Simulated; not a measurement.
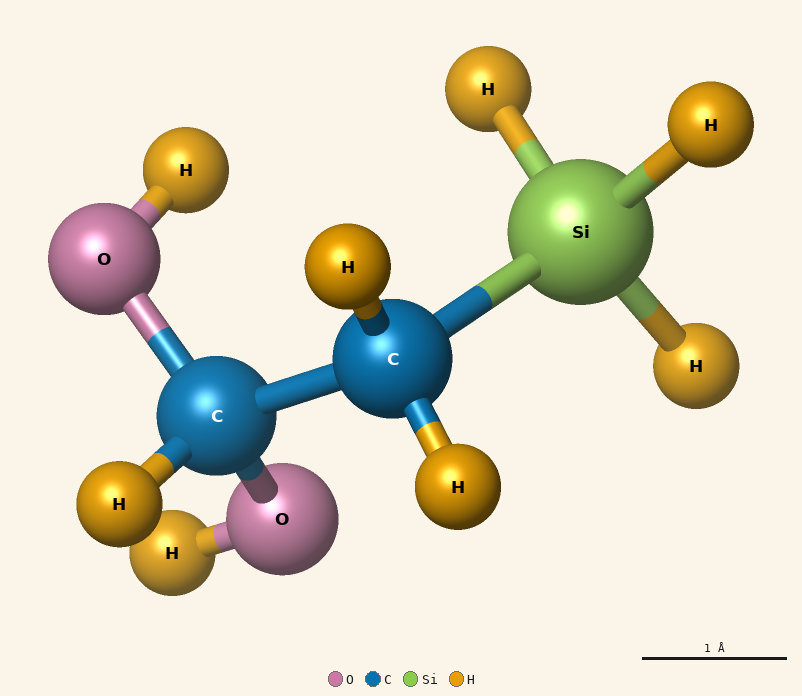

The picture shows a molecular structure as a ball-and-stick model.

The geometry was computed by an optimisation with PBE0-D4/def2-TZVP.

Identify the structure.

Formula C2H8O2Si. Its SMILES string is `OC(O)C[SiH3]`. It has no ring. Among its groups: alcohol, Si–H bond. This geometry has C1 symmetry. Coordination: 2 O bent; 2 C tetrahedral; 1 Si tetrahedral.

The parts below concern this one geometry. Atoms keep their numbers from picture to picture.

### Shape

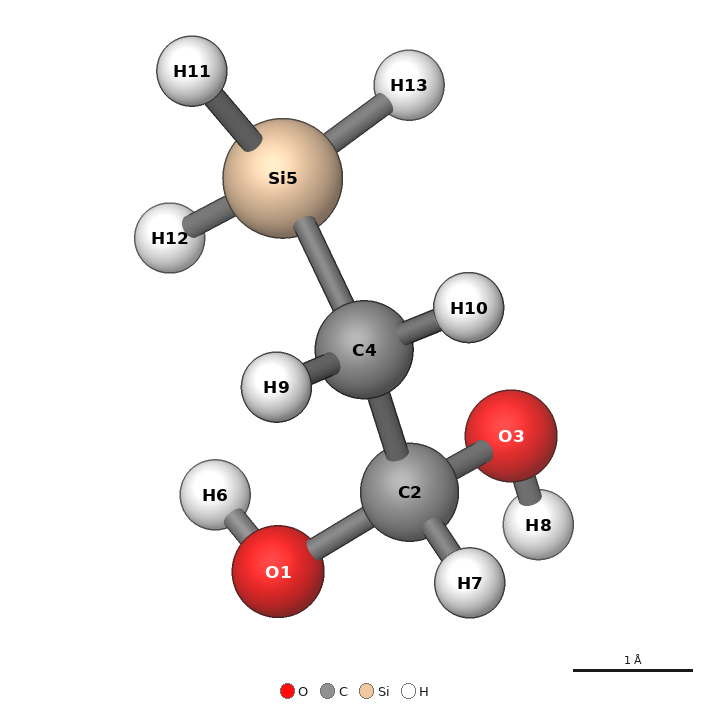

The atoms are numbered.

Estimate the angles O1–C2–O3, O1–C2–C4, O1–C2–H7, C2–O1–H6, C2–O3–H8, C2–C4–Si5, C2–C4–H9, C2–C4–H10, O3–C2–H7, C4–Si5–H11, C4–Si5–H12, C4–Si5–H13.

```tsv
angle	degrees
O1–C2–O3	111.5
O1–C2–C4	113.1
O1–C2–H7	104.2
C2–O1–H6	107.9
C2–O3–H8	107.7
C2–C4–Si5	113.5
C2–C4–H9	108.7
C2–C4–H10	109.4
O3–C2–H7	110.5
C4–Si5–H11	109.1
C4–Si5–H12	110.1
C4–Si5–H13	112.7
```

### Dipole moment

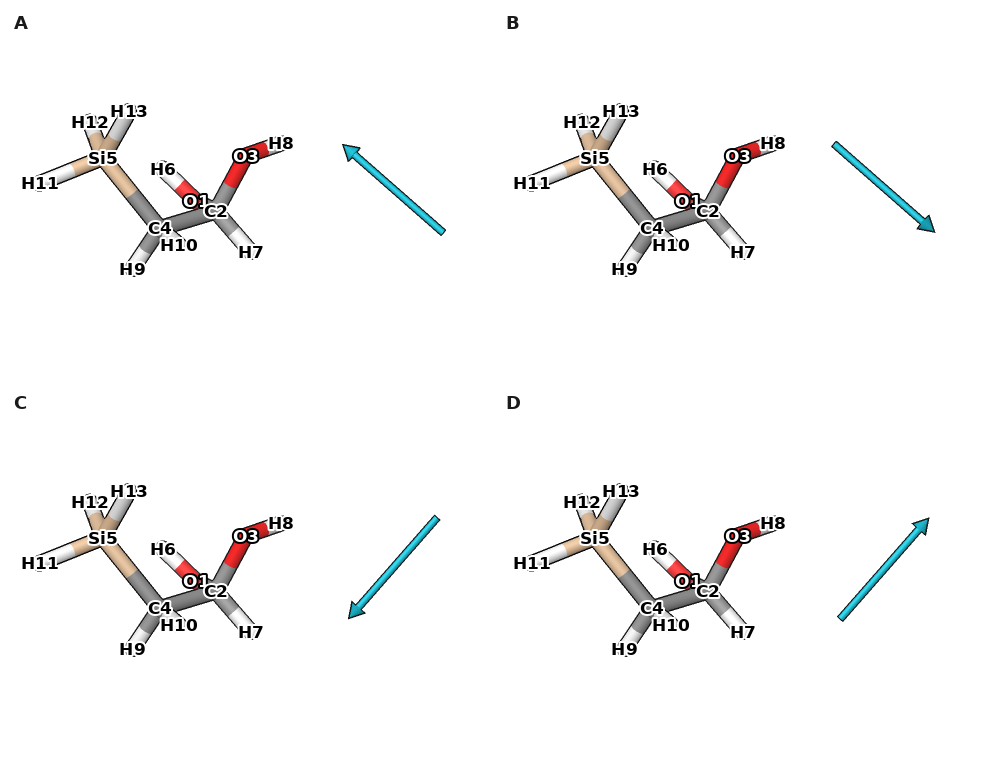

The same molecule four times, each with an arrow. Level of theory: RKS PBE0-D4/def2-TZVP.

Which arrow points along the dipole moment, from the negative to the positive end?

Answer. B. The dipole moment is 0.54 D; it points from the side of H12 to the side of H7 (the outermost atoms at the two ends).

### Charges

The questions are on Mulliken charges. Level of theory: RKS ωB97M-V/def2-TZVPP.

List the Mulliken charges.

```json
{"atom": "O1", "value (e)": "−0.32"}
{"atom": "C2", "value (e)": "0.17"}
{"atom": "O3", "value (e)": "−0.30"}
{"atom": "C4", "value (e)": "−0.32"}
{"atom": "Si5", "value (e)": "0.18"}
{"atom": "H6", "value (e)": "0.19"}
{"atom": "H7", "value (e)": "0.11"}
{"atom": "H8", "value (e)": "0.17"}
{"atom": "H9", "value (e)": "0.12"}
{"atom": "H10", "value (e)": "0.11"}
{"atom": "H11", "value (e)": "−0.03"}
{"atom": "H12", "value (e)": "−0.05"}
{"atom": "H13", "value (e)": "−0.02"}
```

### Vibrations

Harmonic vibrations computed with RKS PBE0-D4/def2-TZVP at a stationary point of the same level.

List the wavenumbers.

Answer. 33 modes: 100, 155, 175, 356, 378, 404, 522, 534, 591, 625, 770, 838, 913, 934, 941, 959, 1037, 1101, 1164, 1202, 1301, 1311, 1409, 1428, 1458, 2190, 2222, 2252, 3036, 3072, 3124, 3798, 3848 cm⁻¹.

Mulliken values depend strongly on the basis set and can even reverse the polarity of a bond.

Wall times with 13 atoms in the input: wB97M-V/def2-TZVPP single point, 17 s on 4 threads of Arm Neoverse V1; PBE0-D4/def2-TZVP relaxation, 31 s on 4 threads of Arm Neoverse V1; PBE0-D4/def2-TZVP vibrational analysis, 3.5 min on 4 threads (processor not recorded). The times give a sense of scale, and aren't a controlled comparison. Some hosts were shared with other jobs. The program was a development build.
